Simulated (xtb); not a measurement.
**Run report: CH10NSi2 (charge +1), energy and gradient calculation**

CH10NSi2, charge +1, computed with GFN1-xTB (xtb 6.7.1).

The geometry comes from this level: GFN2-xTB.

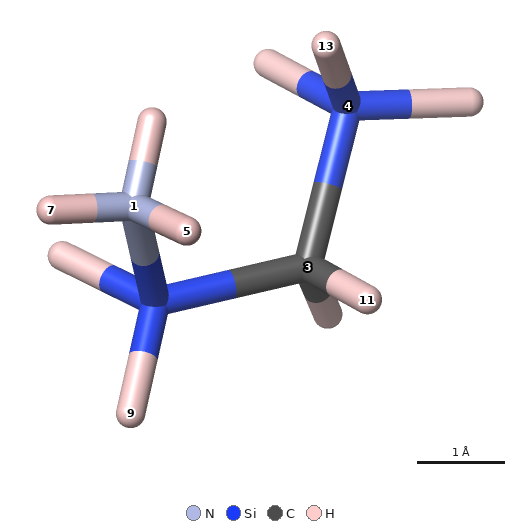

**Figure 1.** The structure (stick view, seen at a tilt; atoms are numbered from 1 in the order of the input).

### Input (coord)
```
$coord
     -1.707651012518      3.001036263996     -0.693548384999  n
     -0.091557230738      1.452897033657      2.238569567232  si
      1.992565020328     -0.989725160512      0.744041867049  c
      0.461754578552     -3.523696715545     -1.444298779790  si
     -0.427021412382      3.914435386334     -1.805671106602  h
     -2.560824563264      1.656061489316     -1.780877899847  h
     -3.048714054120      4.286484665750     -0.179769646236  h
     -2.354277497843      0.595339318302      3.550266264857  h
      1.040634382309      3.730527239885      3.299556299903  h
      2.947878268110     -2.023839987690      2.247904814287  h
      3.502116043201     -0.064628633462     -0.316982660145  h
     -1.526917605959     -4.765095601334      0.007974644246  h
     -0.682058850161     -2.077054675360     -3.533920133879  h
      2.454073934484     -5.192721726075     -2.333225948814  h
$end
```

### File xtb.inp
```
$chrg 1
$spin 0
$end
```

Launched with:
```bash
xtb coord --grad --input xtb.inp --gfn 1 --json --parallel 1 > run.log
```

### What the program printed
```
* xtb version 6.7.1
   ID    Z sym.   atoms
    1    7 n      1
    2   14 si     2, 4
    3    6 c      3
    4    1 h      5-14

           -------------------------------------------------
          |                Calculation Setup                |
           -------------------------------------------------

          program call               : xtb coord --grad --input xtb.inp --gfn 1 --json --parallel 1
          coordinate file            : coord
          omp threads                :                     1

           -------------------------------------------------
          |                 G F N 1 - x T B                 |
           -------------------------------------------------

      * Hamiltonian:
        H0-scaling (s, p, d)           1.850000    2.250000    2.000000
        zeta-weighting                 0.000000
      * Dispersion:
        s8                             2.400000
        a1                             0.630000
        a2                             5.000000
        s9                             0.000000
      * Repulsion:
        kExp                           1.500000
        rExp                           1.000000
      * Coulomb:
        alpha                          2.000000
        third order                    atomic
        anisotropic                    false
      * Halogen bond correction:
        rad-scale                      1.300000
        damping                        0.440000

          ...................................................
          :                      SETUP                      :
          :.................................................:
          :  # basis functions                  48          :
          :  # atomic orbitals                  46          :
          :  # shells                           30          :
          :  # electrons                        26          :
          :  # halogen bonds                     0          :
          :  max. iterations                   250          :
          :  Hamiltonian                  GFN1-xTB          :
          :  restarted?                      false          :
          :  GBSA solvation                  false          :
          :  PC potential                    false          :
          :  electronic temp.          300.0000000     K    :
          :  accuracy                    1.0000000          :
          :  -> integral cutoff          0.2500000E+02      :
          :  -> integral neglect         0.1000000E-07      :
          :  -> SCF convergence          0.1000000E-05 Eh   :
          :  -> wf. convergence          0.2000000E-04 e    :
          :  Broyden damping             0.4000000          :
          :  net charge                          1          :
          :  unpaired electrons                  0          :
          ...................................................

 iter      E             dE          RMSdq      gap      omega  full diag
   1    -14.1120336 -0.141120E+02  0.637E+00    6.16       0.0  T
   2    -14.1688555 -0.568219E-01  0.358E+00    5.46       1.0  T
   3    -14.1720527 -0.319723E-02  0.793E-01    5.19       1.0  T
   4    -14.1729917 -0.939042E-03  0.131E-01    5.22       1.0  T
   5    -14.1731208 -0.129041E-03  0.450E-02    5.22       1.0  T
   6    -14.1731301 -0.931029E-05  0.146E-02    5.23       1.8  T
   7    -14.1731307 -0.626850E-06  0.214E-03    5.23      12.5  T
   8    -14.1731307 -0.343402E-08  0.529E-04    5.23      50.5  T
   9    -14.1731307 -0.266098E-08  0.185E-04    5.23     144.7  T
  10    -14.1731307 -0.425004E-09  0.490E-05    5.23     545.3  T

   *** convergence criteria satisfied after 10 iterations ***

         #    Occupation            Energy/Eh            Energy/eV
      -------------------------------------------------------------
         1        2.0000           -1.0031582             -27.2973
       ...           ...                  ...                  ...
         7        2.0000           -0.6982577             -19.0006
         8        2.0000           -0.6747380             -18.3606
         9        2.0000           -0.6411369             -17.4462
        10        2.0000           -0.6292125             -17.1217
        11        2.0000           -0.6098387             -16.5946
        12        2.0000           -0.6048401             -16.4585
        13        2.0000           -0.5952336             -16.1971 (HOMO)
        14                         -0.4029620             -10.9652 (LUMO)
        15                         -0.3711510             -10.0995
        16                         -0.3526619              -9.5964
        17                         -0.3468841              -9.4392
        18                         -0.3343155              -9.0972
       ...                                ...                  ...
        46                          1.4295574              38.9002
      -------------------------------------------------------------
                  HL-Gap            0.1922716 Eh            5.2320 eV
             Fermi-level           -0.4990978 Eh          -13.5811 eV

 SCC (total)                   0 d,  0 h,  0 min,  0.030 sec
 SCC setup                      ...        0 min,  0.000 sec (  0.567%)
 Dispersion                     ...        0 min,  0.000 sec (  0.286%)
 classical contributions        ...        0 min,  0.000 sec (  0.129%)
 integral evaluation            ...        0 min,  0.007 sec ( 23.908%)
 iterations                     ...        0 min,  0.007 sec ( 23.622%)
 molecular gradient             ...        0 min,  0.015 sec ( 50.420%)
 printout                       ...        0 min,  0.000 sec (  1.013%)

         :::::::::::::::::::::::::::::::::::::::::::::::::::::
         ::                     SUMMARY                     ::
         :::::::::::::::::::::::::::::::::::::::::::::::::::::
         :: total energy             -14.024431851216 Eh    ::
         :: gradient norm              0.022566592718 Eh/a0 ::
         :: HOMO-LUMO gap              5.231977880046 eV    ::
         ::.................................................::
         :: SCC energy               -14.173130731808 Eh    ::
         :: -> electrostatic           0.101989904501 Eh    ::
         :: repulsion energy           0.153902521968 Eh    ::
         :: dispersion energy         -0.005203641375 Eh    ::
         :: halogen bond corr.         0.000000000000 Eh    ::
         :: add. restraining           0.000000000000 Eh    ::
         :: total charge               1.000000000000 e     ::
         :::::::::::::::::::::::::::::::::::::::::::::::::::::

           -------------------------------------------------
          |                Property Printout                |
           -------------------------------------------------

    * Orbital Energies and Occupations

         #    Occupation            Energy/Eh            Energy/eV
      -------------------------------------------------------------
         1        2.0000           -1.0031582             -27.2973
         2        2.0000           -0.8198378             -22.3089
         3        2.0000           -0.7927830             -21.5727
         4        2.0000           -0.7905632             -21.5123
         5        2.0000           -0.7841056             -21.3366
         6        2.0000           -0.7443424             -20.2546
         7        2.0000           -0.6982577             -19.0006
         8        2.0000           -0.6747380             -18.3606
         9        2.0000           -0.6411369             -17.4462
        10        2.0000           -0.6292125             -17.1217
        11        2.0000           -0.6098387             -16.5946
        12        2.0000           -0.6048401             -16.4585
        13        2.0000           -0.5952336             -16.1971 (HOMO)
        14                         -0.4029620             -10.9652 (LUMO)
        15                         -0.3711510             -10.0995
        16                         -0.3526619              -9.5964
        17                         -0.3468841              -9.4392
        18                         -0.3343155              -9.0972
        19                         -0.3280204              -8.9259
        20                         -0.2944311              -8.0119
        21                         -0.2874310              -7.8214
        22                         -0.2761761              -7.5151
        23                         -0.2423470              -6.5946
        24                         -0.2316341              -6.3031
       ...                                ...                  ...
        46                          1.4295574              38.9002
      -------------------------------------------------------------
                  HL-Gap            0.1922716 Eh            5.2320 eV
             Fermi-level           -0.4990978 Eh          -13.5811 eV

  Mulliken/CM5 charges         n(s)   n(p)   n(d)
     1n    -0.35533 -0.92536   1.471  3.885  0.000
     2si    0.44583  0.22742   1.322  1.580  0.652
     3c    -0.25966 -0.29223   1.050  3.210  0.000
     4si    0.34950  0.05302   1.331  1.781  0.539
     5h     0.26918  0.45521   0.731  0.000  0.000
     6h     0.26383  0.45069   0.736  0.000  0.000
     7h     0.27224  0.45762   0.728  0.000  0.000
     8h    -0.02252  0.06726   1.023  0.000  0.000
     9h    -0.02178  0.06741   1.022  0.000  0.000
    10h     0.11592  0.17792   0.884  0.000  0.000
    11h     0.10213  0.16375   0.898  0.000  0.000
    12h    -0.04977  0.03627   1.050  0.000  0.000
    13h    -0.08096  0.00282   1.081  0.000  0.000
    14h    -0.02860  0.05817   1.029  0.000  0.000

Wiberg/Mayer (AO) data.
largest (>0.10) Wiberg bond orders for each atom

 ---------------------------------------------------------------------------
     #   Z sym  total        # sym  WBO       # sym  WBO       # sym  WBO
 ---------------------------------------------------------------------------
     1   7 n    3.419 --     7 h    0.901     5 h    0.900     6 h    0.897
                             2 si   0.686
     2  14 si   4.019 --     3 c    1.151     8 h    0.916     9 h    0.914
                             1 n    0.686     4 si   0.136
     3   6 c    3.940 --     2 si   1.151     4 si   0.929    11 h    0.865
                            10 h    0.863
     4  14 si   3.938 --     3 c    0.929    12 h    0.923    14 h    0.921
                            13 h    0.915     2 si   0.136
     5   1 h    0.930 --     1 n    0.900
     6   1 h    0.942 --     1 n    0.897
     7   1 h    0.927 --     1 n    0.901
     8   1 h    0.993 --     2 si   0.916
     9   1 h    0.993 --     2 si   0.914
    10   1 h    0.983 --     3 c    0.863
    11   1 h    0.987 --     3 c    0.865
    12   1 h    0.990 --     4 si   0.923
    13   1 h    0.985 --     4 si   0.915
    14   1 h    0.992 --     4 si   0.921
 ---------------------------------------------------------------------------

Topologies differ in total number of bonds
Writing topology from bond orders to xtbtopo.mol

 dipole moment from electron density (au)
     X       Y       Z
  -0.6982   1.8588  -0.2156  total (Debye):    5.077

           -------------------------------------------------
          | TOTAL ENERGY              -14.024431851216 Eh   |
          | GRADIENT NORM               0.022566592718 Eh/α |
          | HOMO-LUMO GAP               5.231977880046 eV   |
           -------------------------------------------------

------------------------------------------------------------------------
------------------------------------------------------------------------
 total:
 *  cpu-time:     0 d,  0 h,  0 min,  0.044 sec
 * ratio c/w:     0.985 speedup
 SCF:
 *  cpu-time:     0 d,  0 h,  0 min,  0.029 sec
 * ratio c/w:     0.982 speedup
```

### Standard error
```
normal termination of xtb
```

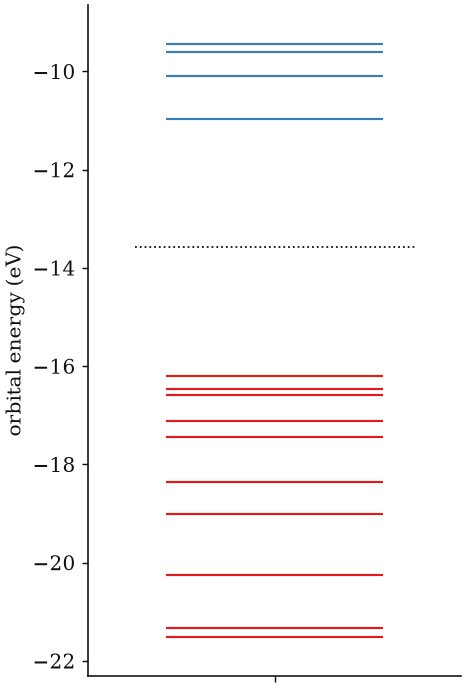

**Figure 2.** Orbital energies near the frontier; the dotted line parts filled from empty levels, and levels within 0.02 eV of each other stand side by side. Highest filled −16.20 eV, lowest empty −10.97 eV, 5.23 eV apart.

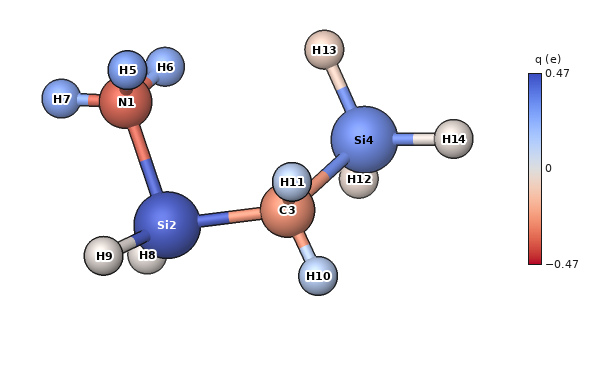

**Figure 3.** Mulliken charges, as the colour of each atom (ball-and-stick view, seen at a tilt; atoms are numbered from 1 in the order of the input). By element: N −0.36, Si +0.35 to +0.45, C −0.26 and H −0.08 to +0.27 e.

### Key numbers

- outcome: converged
- electrons treated: 26
- total energy: −14.024432 hartree
- dispersion energy: −0.005204 hartree
- basis functions: 48
- largest force: 0.633 eV/Å
- HOMO: −16.20 eV
- LUMO: −10.97 eV
- hardware: 1 thread of Intel Xeon (Sapphire Rapids), 192 GiB of memory available, shared host
- peak memory: 0.071 GiB
